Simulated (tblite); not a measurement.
**Energy and gradient calculation, with input and output: C4H4Cl (charge +2)**

The run: energy and gradient calculation of C4H4Cl, charge +2, multiplicity 2. Method and program: GFN1-xTB, U-SCC (tblite 0.8.0).

The geometry is that of the parent species in another charge or spin state. The geometry comes from this level: GFN2-xTB.

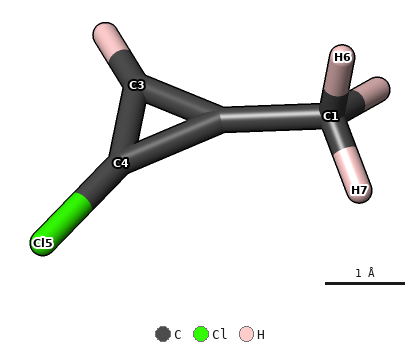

**Figure 1.** The structure as given in the input (stick view, seen at a tilt; atoms are numbered from 1 in the order of the input).

### Key numbers

- outcome: converged
- total energy: −13.527786 hartree
- basis functions: 33
- largest force: 1.591 eV/Å
- hardware: 1 thread of Intel Xeon @ 2.50GHz (Skylake/Cascade Lake), 189 GiB of memory available, shared host
- peak memory: 0.067 GiB

### Input (job.py)
```python
"""GFN1-xTB energy and gradient"""
import json
import numpy as np
from tblite.interface import Calculator
from tblite.interface import symbols_to_numbers

geometry = """
C     -0.865010    -0.715350    -0.768040
C      0.035870    -0.001080     0.084350
C      0.570120     0.239710     1.337260
C      1.035100     0.981820     0.261590
Cl     2.017740     2.124950    -0.333460
H     -1.815720    -0.169800    -0.795420
H     -0.498510    -0.763590    -1.793310
H     -1.083020    -1.708770    -0.374690
H      0.603440     0.012100     2.381730
"""
lines = [l.split() for l in geometry.strip().splitlines()]
symbols = [l[0] for l in lines]
numbers = np.array(symbols_to_numbers(symbols))
positions = np.array([l[1:4] for l in lines], float) / 0.5291772

calculator = Calculator("GFN1-xTB", numbers, positions, charge=2, uhf=1)
calculator.set("accuracy", 0.1)
calculator.add("spin-polarization", 1.0)
sp = calculator.singlepoint()

print(f"total energy: {sp.get('energy') * 27.211386:.8f} eV")
eps = np.atleast_2d(sp.get("orbital-energies")) * 27.211386
occ = np.atleast_2d(sp.get("orbital-occupations"))
filled = occ.sum(axis=0) if eps.shape[0] == 1 else occ[0]
homo = np.nonzero(filled > 0.5)[0].max()
print("  MO   occupation   energy/eV")
for i in range(max(0, homo - 4), min(eps.shape[1], homo + 5)):
    print(f"{i + 1:4d} {filled[i]:10.4f} {eps[0, i]:12.4f}")
mu = sp.get("dipole") * 2.541746
print(f"Dipole moment: {np.linalg.norm(mu):.4f} D, components " + " ".join(f"{c:.4f}" for c in mu))
q = sp.get("charges")
g = sp.get("gradient")
print("atom     charge      dE/dx        dE/dy        dE/dz   (Eh/bohr)")
for i, s in enumerate(symbols):
    print(f"{s:<2}{i + 1:<3} {q[i]:9.4f} {g[i, 0]:12.7f} {g[i, 1]:12.7f} {g[i, 2]:12.7f}")
print(f"gradient norm {np.linalg.norm(g):.6f} Eh/bohr")
out = {k: np.asarray(sp.get(k)).tolist() for k in ("energy", "gradient", "charges", "dipole", "orbital-energies", "orbital-occupations")}
out.update(symbols=symbols, positions=(positions * 0.529177210903).tolist())
json.dump(out, open("results.json", "w"))
```

Command:
```bash
python job.py
```

### What the program printed
```
------------------------------------------------------------
  cycle        total energy    energy error   density error
------------------------------------------------------------
      1     -13.12848961947  -1.3329672E+01   5.3687133E-01
      2     -13.37879661712  -2.5030700E-01   2.5924544E-01
      3     -13.44278291275  -6.3986296E-02   2.2663901E-01
      4     -13.50882923351  -6.6046321E-02   6.5338031E-02
      5     -13.52691748050  -1.8088247E-02   1.9479750E-02
      6     -13.52743734352  -5.1986301E-04   1.3147470E-02
      7     -13.52750942699  -7.2083472E-05   9.8203050E-03
      8     -13.52777307755  -2.6365056E-04   2.2133937E-03
      9     -13.52778217383  -9.0962741E-06   1.1406073E-03
     10     -13.52778432656  -2.1527320E-06   7.6539829E-04
     11     -13.52778541155  -1.0849919E-06   4.4700727E-04
     12     -13.52778599205  -5.8049637E-07   2.3997951E-05
     13     -13.52778599158   4.7087134E-10   2.2986462E-05
     14     -13.52778599269  -1.1088446E-09   2.6481347E-06
     15     -13.52778599269  -5.3770322E-12   1.9350556E-06
------------------------------------------------------------

 total:                                   0.029 sec
total energy: -368.10980637 eV
  MO   occupation   energy/eV
   9     1.0000     -26.0111
  10     1.0000     -25.5893
  11     1.0000     -24.7722
  12     1.0000     -24.5233
  13     1.0000     -24.1191
  14     0.0000     -20.2436
  15     0.0000     -19.7554
  16     0.0000     -18.2266
  17     0.0000     -16.0467
Dipole moment: 8.8347 D, components 6.2009 6.2822 0.3675
atom     charge      dE/dx        dE/dy        dE/dz   (Eh/bohr)
C 1     -0.0393   -0.0045401   -0.0164936    0.0012983
C 2      0.1951    0.0154215    0.0213763   -0.0161972
C 3      0.1448    0.0059095   -0.0011076    0.0275630
C 4      0.2108   -0.0215748   -0.0197377   -0.0083285
Cl5      0.6804    0.0054292    0.0053720   -0.0000424
H 6      0.1905    0.0035340   -0.0022693    0.0007960
H 7      0.1752    0.0005227    0.0053830    0.0057158
H 8      0.2068   -0.0023122    0.0076109   -0.0012887
H 9      0.2356   -0.0023898   -0.0001340   -0.0095163
gradient norm 0.057197 Eh/bohr
```

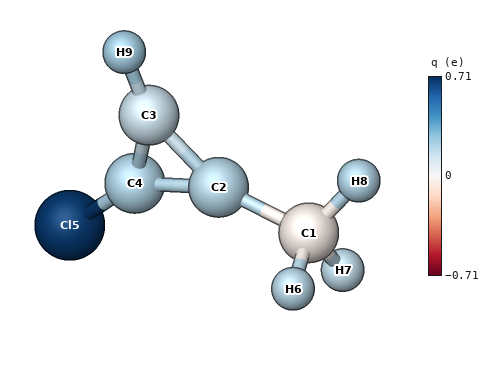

**Figure 2.** Mulliken charges, as the colour of each atom (ball-and-stick view, seen at a tilt; atoms are numbered from 1 in the order of the input). By element: C −0.04 to +0.21, Cl +0.68 and H +0.18 to +0.24 e.

The tblite run behind this (9 atoms in its input) needed 0.4 s (wall time) on one thread of Intel Xeon at 2.5 GHz (Skylake/Cascade Lake). The machine was shared, so the time is rough.
